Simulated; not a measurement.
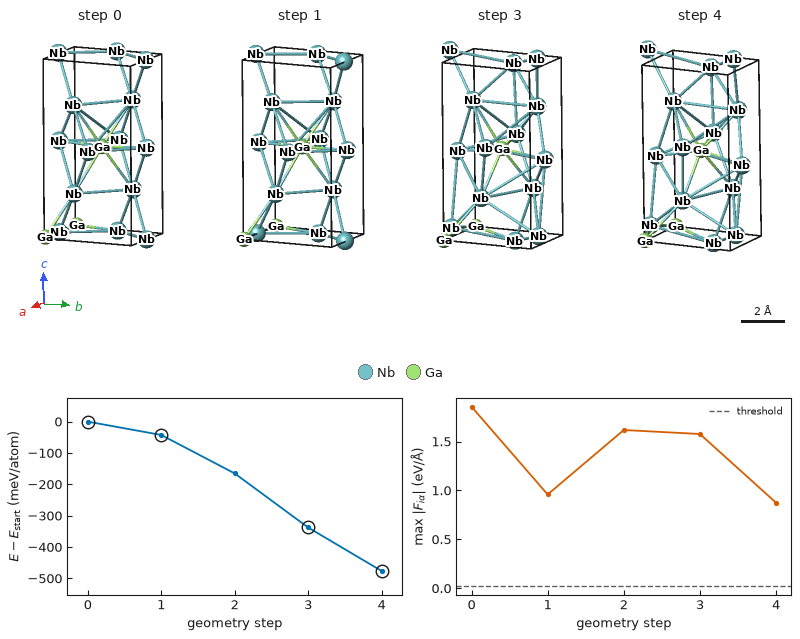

Frames of a relaxation of crystalline Nb₄Ga (a generated structure, set up in P1) (coarse preliminary run), marked on the history of the run. The picture is a ball-and-stick view of the cell of the calculation, reduced to other axes, seen slightly off an axis. Lengths and directions refer to the drawn axes.

Level of theory: DFT PBE, scalar-relativistic, plane waves, PAW.

The input:
```yaml
crystal:
  lattice:
    - [2.9477083563, -2.9076177928, 2.9455696159]
    - [2.8888776811, 2.8630135529, -2.9313431806]
    - [-0.0303778046, 5.9524423276, 6.0587237784]
  atoms:
    - { symbol: Nb, position: [-0.0048793208, 0.4984206336, 1.000855461] }
    - { symbol: Nb, position: [0.5101196797, 1.0009848606, 0.5028735544] }
    - { symbol: Nb, position: [0.4918300173, -0.0199903908, -0.0039850704] }
    - { symbol: Nb, position: [0.9975961838, 0.5010665346, 0.5115054915] }
    - { symbol: Nb, position: [0.7491052299, 0.7622435386, 0.2520380516] }
    - { symbol: Nb, position: [0.2491088078, 0.2586858272, 0.7354981971] }
    - { symbol: Nb, position: [0.2565905251, 0.2430750982, 0.2437798088] }
    - { symbol: Nb, position: [0.7483959971, 0.75540141, 0.7525115822] }
    - { symbol: Ga, position: [1.0131164114, 1.0013365503, 0.0077249486] }
    - { symbol: Ga, position: [0.4890164687, 0.4987759377, 0.497197975] }
basis:
  ecutwfc: 420
kpoints:
  mp_grid: { grid: [4, 4, 4] }
hamiltonian:
  xc: pbe
scf:
  occupations: { method: gaussian, width: 0.2 }
  lower_state_search: "off"
output:
  forces: true
  stress: true
  eigenvalues: true
relax:
  adjacent_minimum: "off"
  f_tol: 0.025
  max_steps: 60
  cell: { stress_tol: 0.25 }
```

Command:
```bash
dft run input.yaml --threads 1 --pin off --max-ram 2048MiB --backend cpu --events-out ev --progress --plain --runs-dir out
```

> What happens along the run?

The run was cut off at its time limit before the relaxation converged, so the last structure is only a point on the way. Over 4 geometry steps the energy falls by 476 meV per atom. Largest force component: 1.9 eV/Å at the start, 0.87 eV/Å at the end. The pressure goes from 2.89 to −1.84 GPa. The largest move relative to the cell is that of Nb3, 0.60 Å roughly along [1 0 −1]. By element the largest moves are Nb 0.60 Å, Ga 0.05 Å. The volume changes by −3.8 %, with a 5.014 → 5.012 Å (0.0 %), b 5.081 → 5.022 Å (−1.2 %), c 8.494 → 8.301 Å (−2.3 %), α 89.4° → 92.2°, β 88.9° → 91.8°, γ 70.6° → 70.1°. Some distances before and after: Nb1–Nb7 4.091 → 3.001 Å, Nb3–Nb6 4.036 → 3.006 Å, Nb2–Nb3 4.191 → 3.162 Å, Nb1–Nb4 4.337 → 3.321 Å. New near contacts form: Nb1–Nb7 (4.09 → 3.00 Å), Nb2–Nb3 (4.19 → 3.16 Å), Nb2–Nb8 (4.21 → 3.28 Å), Nb3–Nb6 (4.04 → 3.01 Å). The space group stays P1 (No. 1). From step 0 to 1: Nb6 moves most (0.19 Å), volume +1.9 %, energy −42.5 meV per atom. From step 1 to 3: Nb atoms move most (0.39 Å), volume −2.4 %, energy −295 meV per atom. From step 3 to 4: Nb4 moves most (0.19 Å), volume −3.3 %, energy −139 meV per atom.

```
step  E − E(0), meV/atom  largest force component, eV/Å  pressure, GPa  volume, Å³/atom
   0                0.00                         1.8556           2.89           20.411
   1              -42.46                         0.9587          -0.30           20.798
   2             -165.00                         1.6175          -2.20           20.763
   3             -337.50                         1.5767          -2.88           20.296
   4             -476.09                         0.8748          -1.84           19.634
```

The PBE cell relaxation behind this (10 atoms in its input) was stopped at its time limit after 7 min of wall time on one thread of Arm Neoverse V1, with a peak memory of 0.67 GiB. The host was shared with other jobs. The program was a development build.
